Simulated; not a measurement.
# BClFH3O: the cost of one run

All numbers below are computed with an electronic-structure code (RKS B3LYP-D4/def2-SVP).

## Step 1: The starting structure

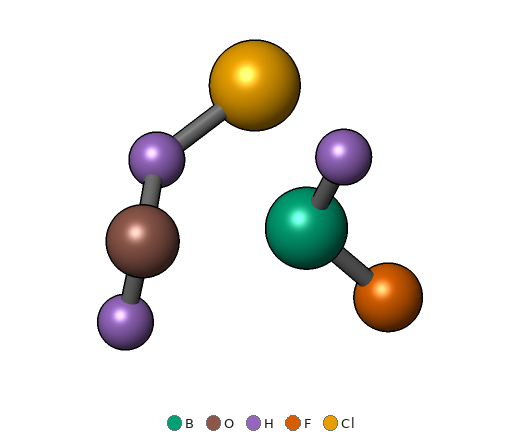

Start, viewed from a chosen angle; boron teal, oxygen brown, hydrogen purple, fluorine orange, chlorine amber.

Structure file:

```xyz
7

B     0.0000    0.0000    0.0000
O     0.0000    0.0000    1.7600
H    -0.9095   -0.2814    2.0971
H     1.0305    0.0000   -0.5950
F    -1.1431    0.0000   -0.6600
Cl    0.0968    2.0475    0.6811
H     0.0529    1.1186    1.6763
```

## Step 2: Pulling towards end A

Springs on the bonds that form and break draw the guess towards this end; the thresholds are loose.

File input.yaml:

```yaml
crystal:
  periodic: [false, false, false]
  atoms:
    - { symbol: B, position_ang: [0.0, 0.0, 0.0] }
    - { symbol: O, position_ang: [0.0, 0.0, 1.76] }
    - { symbol: H, position_ang: [-0.9095, -0.2814, 2.0971] }
    - { symbol: H, position_ang: [1.0305, 0.0, -0.595] }
    - { symbol: F, position_ang: [-1.1431, 0.0, -0.66] }
    - { symbol: Cl, position_ang: [0.0968, 2.0475, 0.6811] }
    - { symbol: H, position_ang: [0.0529, 1.1186, 1.6763] }
basis:
  gaussian: { orbitals: def2-SVP }
hamiltonian:
  xc: b3lyp
  dispersion: d4
relax:
  f_tol: 0.15
  max_steps: 25
  restrain:
    - { distance: [0, 5], at: 3.06, k: 30.0 }
    - { distance: [6, 1], at: 2.21, k: 30.0 }
    - { distance: [0, 1], at: 1.41, k: 30.0 }
    - { distance: [6, 5], at: 1.37, k: 30.0 }
```

Started as:

```sh
> dft run input.yaml --threads 1 --pin off --max-ram 2048MiB --backend cpu --events-out ev --progress --plain --runs-dir out
```

**Question.** How long does this run take on 1 thread of Arm Neoverse V1, shared host, and how much memory does it need?

About 31 s, with a peak of 0.16 GiB.
